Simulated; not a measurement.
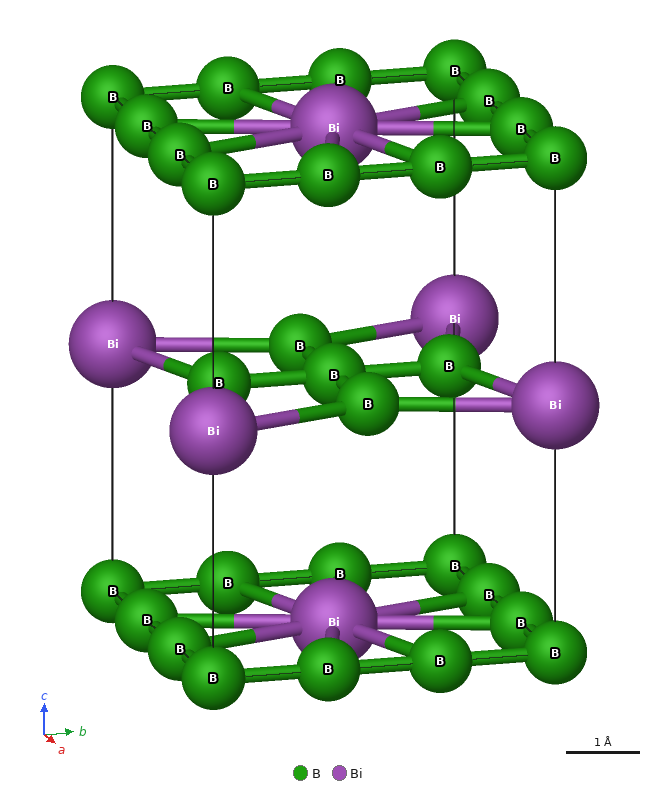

We look at a ball-and-stick model of the crystal slightly off an axis. The conventional unit cell is outlined; an atom on or near a face, edge or corner is repeated at each equivalent position. Cell: a = 4.89 Å, b = 4.89 Å, c = 7.01 Å, α = 90.00°, β = 90.00°, γ = 90.00°.

Provenance: a random cell made by a generator, so it need not be a real form of the compound. Earlier steps of the study may have refined or changed the cell and positions. An electronic-structure calculation with the program was run on it.

Question: What structure is drawn here?

Answer: Formula: BiB$_{5}$. Space group: I4/mmm (No. 139). Lattice: body-centred tetragonal. The cell has 12 atoms, namely 2 Bi, 10 B. Every Bi atom has eight B at about 2.6 Å as neighbours. B takes two kinds of site: 8i with two B and two Bi (about 1.6 Å to B, 2.6 Å to Bi); 2a with four B in a square planar arrangement at about 1.6 Å. The bonds build BiB5 layers parallel to (001).

Method used: unnamed code, DFT PBE, scalar-relativistic, plane waves, PAW. It ran with 420 eV cutoff, k-points about 0.15 Å⁻¹ apart, Gaussian smearing of 0.1 eV, no spin polarisation.

Question: Is it conducting or gapped at this level?

Answer: A metal: bands cross the Fermi level.

Question: What does a Bader analysis give?

Answer: Bi +0.70 e; B -0.74 to +0.01 e.

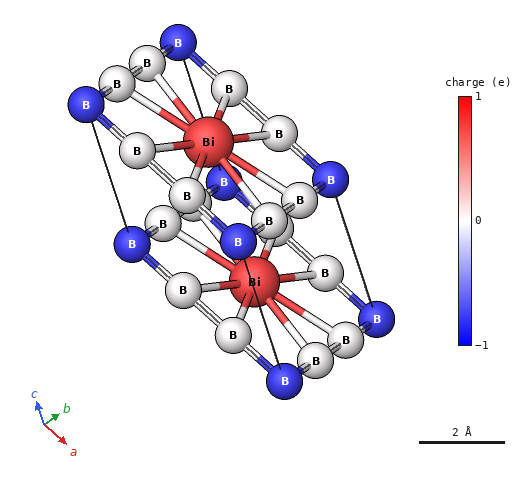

The atoms coloured by those charges. The run's cell of 6 atoms is drawn in a reduced setting, so axes and origin can differ from the first picture.

Question: Can this geometry be taken as optimised?

Answer: Yes. All forces vanish to within 0.01 eV/Å. The pressure is 0.0 GPa, close to zero.

Time and hardware: the PBE single point behind this (6 atoms in its input) took 2.1 min of wall time on one thread of Arm Neoverse V1, with a peak memory of 0.69 GiB. Launch command: `dft run input.yaml --threads 1 --pin off --max-ram 2560MiB --backend cpu --events-out ev --progress --plain --runs-dir out`. The host was shared, so the time is rough. The program was a development build.
